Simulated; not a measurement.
```xyz
4
charge -1, multiplicity 1
B     0.0611   -0.5592    0.2893
C    -0.0667    0.6103   -0.3158
H     0.1757   -1.6087    0.8325
H    -0.1701    1.5576   -0.8060
```

Describe the molecule in this file.

Formula CH2B(-). SMILES: `B=[CH-]`. Among its groups: B–H bond. The point group is C∞v. All atoms lie on one line. Coordination: 1 B linear; 1 C linear.

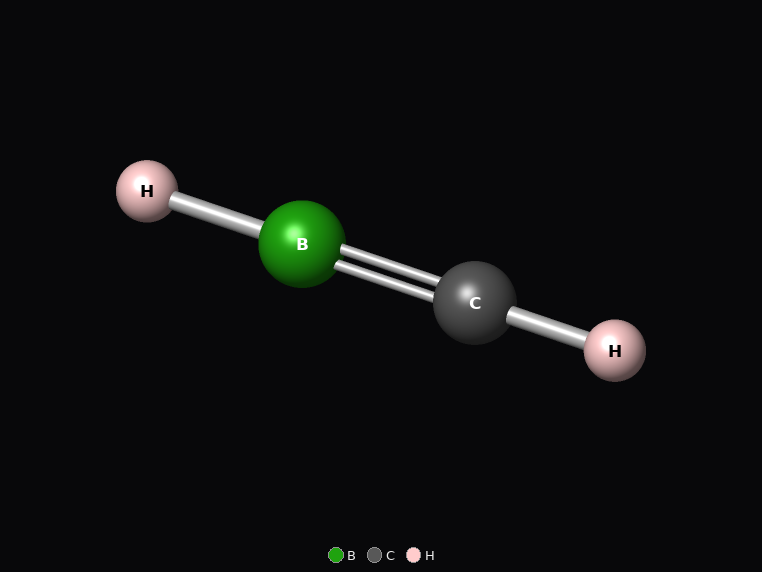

Source: calculation with the program.

Time and hardware: the wB97M-V/def2-TZVPPD run behind this (4 atoms in its input) needed 1.7 s (wall time) on 2 threads of Intel Xeon Platinum 8375C. The host was shared, so the time is rough. The program was a development build.
